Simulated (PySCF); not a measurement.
C₅H₁₁ClSi: NMR shielding calculation

System: C₅H₁₁ClSi.
Method: GIAO PBE0/pcSseg-1 NMR shielding, non-relativistic, gas phase (PySCF 2.14.0).

The geometry comes from this level: GFN2-xTB. Figures and captions count atoms from 1; the log counts them from 0 in places.

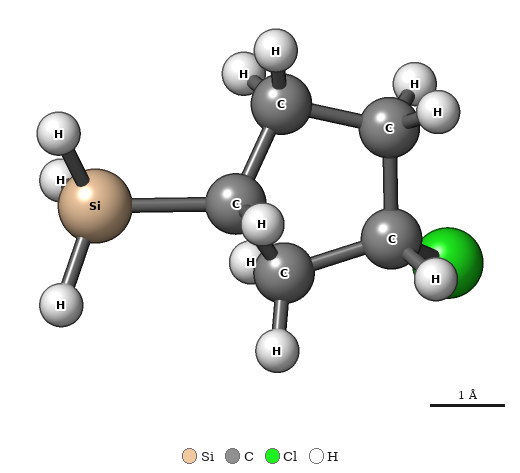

The structure (ball-and-stick view, seen at a tilt). Bond lengths as drawn: C–C 1.53 to 1.54 Å, C–Cl 1.79 Å, C–H 1.09 to 1.10 Å, C–Si 1.90 Å and H–Si 1.46 Å.

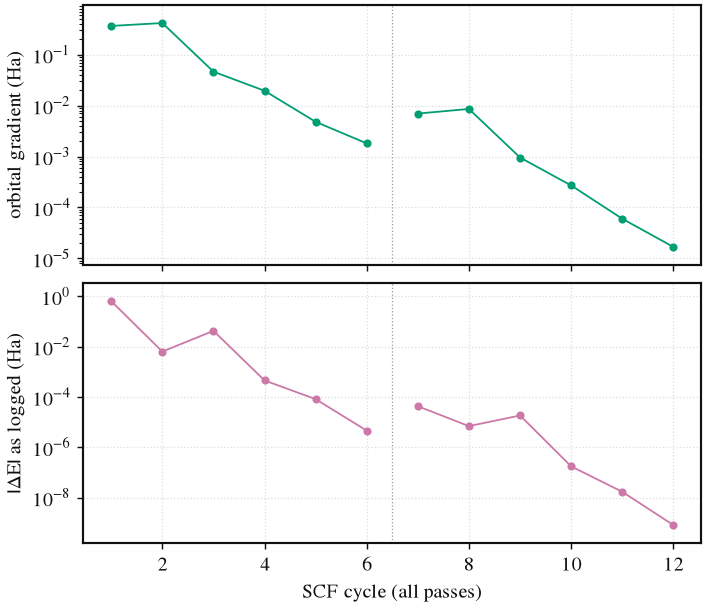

Convergence of the self-consistent field: orbital gradient and size of the energy change against the SCF cycle. The dotted line marks the change from a coarse to the final integration grid. The first 6 cycles use a coarse grid, the final grid takes over at cycle 7, and the field converges after 12 cycles in all.

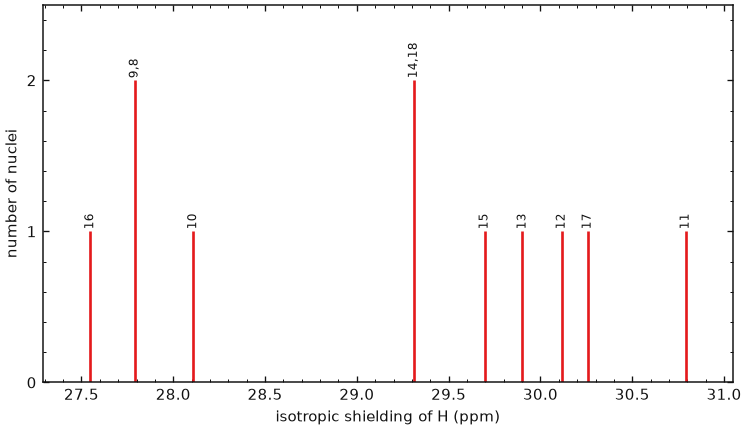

Isotropic shieldings of the hydrogen nuclei in this fixed geometry, labelled by atom number; shielding grows to the right, so chemical shift grows to the left. The least shielded is H16 (27.5 ppm), the most shielded H11 (30.8 ppm).

The input that produced these results follows, with the program's output.

**Input file**
```
{"job": {"kind": "nmr", "xc": "PBE0", "basis": "pcSseg-1", "pop": false}, "charge": 0, "multiplicity": 1}
Si     1.434497    -0.553409    -1.929981
C      0.710679     0.071567    -0.284707
C      0.178247    -1.031629     0.633162
C     -0.729429    -0.305151     1.636838
C     -1.093730     1.032215     0.971583
Cl    -2.859487     1.306135     0.942982
C     -0.513627     0.972537    -0.440857
H      2.554985    -1.449261    -1.639182
H      1.895955     0.593741    -2.712333
H      0.390309    -1.274547    -2.658965
H      1.474274     0.633064     0.264914
H     -0.408298    -1.743953     0.051093
H      0.978581    -1.579192     1.128333
H     -0.206675    -0.122053     2.575700
H     -1.621802    -0.887428     1.861463
H     -0.681636     1.876148     1.528440
H     -1.238356     0.506341    -1.110642
H     -0.273247     1.961192    -0.829497
```

The first line tells a small driver script what to run in PySCF; the rest is the geometry in Å.

Command:
```bash
OMP_NUM_THREADS=1 python <driver script> task.json out
```

**Log**
```
coarse grid: 15504 points
cycle   1  E = -946.1954326396  dE =  6.451e-01  |g| = 3.665e-01  |ddm| = 3.739e+00
cycle   2  E = -946.1890611963  dE =  6.371e-03  |g| = 4.178e-01  |ddm| = 7.445e-01
cycle   3  E = -946.2317641166  dE = -4.270e-02  |g| = 4.641e-02  |ddm| = 4.015e-01
cycle   4  E = -946.2322181522  dE = -4.540e-04  |g| = 1.955e-02  |ddm| = 7.507e-02
cycle   5  E = -946.2323000693  dE = -8.192e-05  |g| = 4.802e-03  |ddm| = 2.488e-02
cycle   6  E = -946.2323046470  dE = -4.578e-06  |g| = 1.814e-03  |ddm| = 5.591e-03
final grid: 138808 points
cycle   7  E = -946.2734183633  dE = -4.286e-05  |g| = 6.980e-03  |ddm| = 3.050e-02
cycle   8  E = -946.2734114319  dE =  6.931e-06  |g| = 8.594e-03  |ddm| = 1.377e-02
cycle   9  E = -946.2734298066  dE = -1.837e-05  |g| = 9.568e-04  |ddm| = 8.276e-03
cycle  10  E = -946.2734299802  dE = -1.736e-07  |g| = 2.707e-04  |ddm| = 1.290e-03
cycle  11  E = -946.2734299971  dE = -1.693e-08  |g| = 6.017e-05  |ddm| = 2.833e-04
cycle  12  E = -946.2734299979  dE = -8.044e-10  |g| = 1.681e-05  |ddm| = 7.285e-05
converged SCF energy = -946.2734299979

GIAO shielding tensors (ppm)
atom      isotropic    diamagn.    paramagn.     s11        s22        s33       span
  0 Si     414.889     879.598    -464.709    374.219    401.953    468.496     94.277
  1 C      161.716     251.994     -90.277    138.055    171.530    175.565     37.510
  2 C      153.965     247.496     -93.530    126.498    159.724    175.675     49.177
  3 C      145.835     246.586    -100.751    106.618    156.052    174.837     68.218
  4 C      123.267     245.436    -122.169     88.295    127.687    153.818     65.523
  5 Cl     769.385    1145.729    -376.344    601.388    646.806   1059.962    458.575
  6 C      139.432     247.389    -107.957    107.816    141.291    169.189     61.373
  7 H       27.803      28.574      -0.772     24.041     25.696     33.671      9.630
  8 H       27.776      28.576      -0.800     23.980     25.732     33.616      9.636
  9 H       28.108      28.846      -0.738     24.697     26.712     32.914      8.217
 10 H       30.790      32.783      -1.993     27.180     28.259     36.932      9.752
 11 H       30.115      31.319      -1.204     25.011     29.748     35.586     10.574
 12 H       29.902      30.850      -0.948     24.435     28.161     37.110     12.675
 13 H       29.290      29.839      -0.549     24.259     27.995     35.616     11.357
 14 H       29.695      29.608       0.088     24.433     29.453     35.200     10.767
 15 H       27.547      29.692      -2.145     23.014     27.320     32.308      9.294
 16 H       30.256      30.964      -0.708     24.831     31.918     34.020      9.189
 17 H       29.330      30.920      -1.590     24.459     28.901     34.630     10.171
```

**Summary**

| quantity | value |
| --- | --- |
| outcome | converged |
| total energy | −946.273430 hartree |
| HOMO | −8.05 eV |
| LUMO | 0.43 eV |
| dipole moment | 2.08 D |
| isotropic shielding, Si | 414.9 ppm |
| isotropic shielding, C | 123.3 to 161.7 ppm |
| isotropic shielding, Cl | 769.4 ppm |
| isotropic shielding, H | 27.5 to 30.8 ppm |
| hardware | 1 CPU thread, shared host |
| wall time | 25 s |
| peak memory | 0.91 GiB |

**Notes**

Settings chosen away from the usual ones: PBE0/pcSseg-1.

Hardware used: one thread of Arm Neoverse V2. The machine was shared with other jobs.
